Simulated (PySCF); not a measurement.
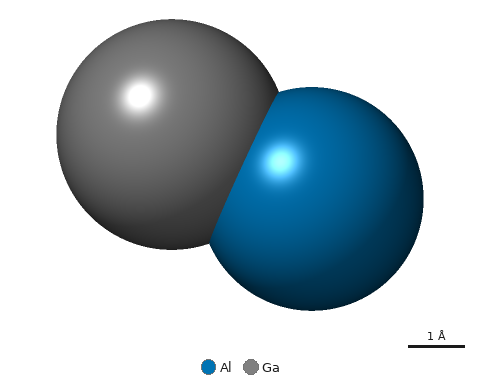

A diatomic species, drawn at its MP2/3-21G (UHF) bond length. The species is neutral and a spin triplet. Singly occupied orbitals: σ↑ π↑. Program: PySCF 2.14.0; non-relativistic.

Give the equilibrium distance, the harmonic wavenumber and the dissociation energy to ground-configuration atoms with CCSD(T)/3-21G (UHF); CCSD/3-21G (UHF); LDA/3-21G (UKS); MP2/3-21G (UHF); SCS-MP2/3-21G (UHF); r2SCAN0/3-21G (UKS).

The species is AlGa.

```csv
level,r_e (Å),ω_e (cm⁻¹),D_e (eV)
CCSD(T)/3-21G (UHF),2.822,189,1.08
CCSD/3-21G (UHF),2.821,190,1.04
LDA/3-21G (UKS),2.683,209,1.98
MP2/3-21G (UHF),2.792,202,1.00
SCS-MP2/3-21G (UHF),2.784,208,0.91
r2SCAN0/3-21G (UKS),2.736,210,1.55
```
